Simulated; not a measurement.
# 2H-VSSe monolayer: how its atoms lie

2H-VSSe monolayer; a = 3.219 Å in the plane. Cell and atoms were relaxed with PBE with D3(BJ) dispersion.

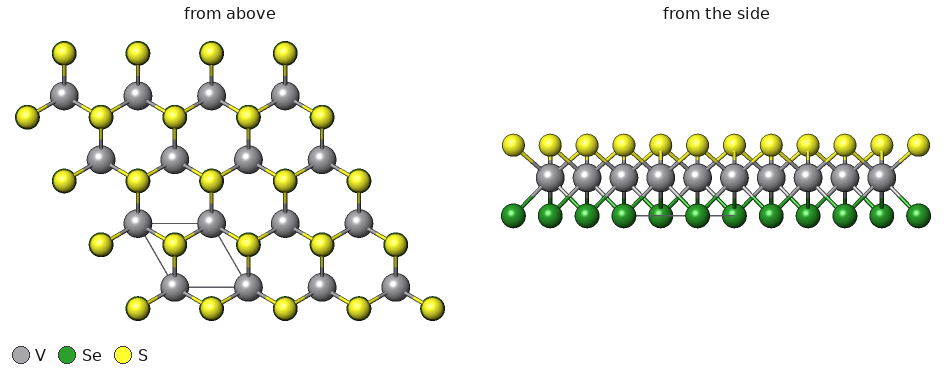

From bottom to top the planes hold Se, V, S, and the layer measures 3.09 Å from the lowest to the highest nuclei. Each V has three S and three Se neighbours, three at 2.34 Å and three at 2.49 Å, at the corners of a distorted trigonal prism. Seen from above, the lower neighbours of V hide right under the upper ones, as in any trigonal prism that stands upright.

Cost of the run (cell relaxation, PBE-D3(BJ), spin-polarised, VSeS, 3 atoms, k-mesh 12×12×1, cutoff 420 eV): 75 s of wall time on 2 threads of Intel Xeon Platinum 8375C at 2.90GHz (Ice Lake), shared host.
